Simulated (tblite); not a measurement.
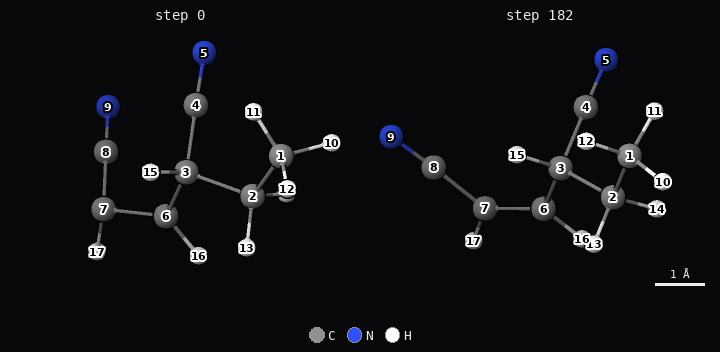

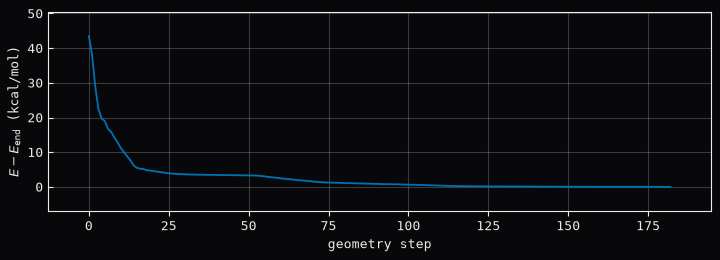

First and last geometry of a relaxation of C₇H₈N₂ (charge +1, multiplicity 2), with the history of the run. A ball-and-stick model, seen from a free direction.

Theory: GFN2-xTB geometry optimisation, gas phase (tblite 0.8.0). 

Q: What do the curves and the structures tell?

A: It converged. N9 moves most after the best rigid fit: 2.62 Å. By element the largest moves are N 2.62 Å, H 1.60 Å, C 1.17 Å. Near-neighbour distances that change, for instance: C6–C7 1.488 → 1.346 Å, C7–C8 1.471 → 1.406 Å, C1–H10 1.121 → 1.089 Å, C4–N5 1.165 → 1.136 Å. Among the angles between lasting bonds that change: C6–C7–C8 109.9° → 123.4°, C6–C7–H17 109.3° → 121.8°, C8–C7–H17 106.0° → 114.8°. Among other motions, groups turn about C1–C2 by about 60°, C3–C6 by about 30°. After 182 geometry steps the energy has fallen by 43.5 kcal/mol. The run took 1.5 s on 1 thread of Arm Neoverse V1 (shared host).

```tsv
step	E − E(0), kcal/mol
0	0.00
1	-5.43
2	-14.57
3	-21.12
4	-23.78
5	-24.53
6	-26.77
7	-27.70
8	-29.31
9	-30.73
10	-32.30
19	-38.78
28	-39.79
37	-40.03
46	-40.11
55	-40.48
64	-41.38
73	-42.17
82	-42.44
91	-42.68
101	-42.87
110	-43.13
119	-43.32
128	-43.34
137	-43.38
146	-43.43
155	-43.45
164	-43.47
173	-43.48
182	-43.48
```
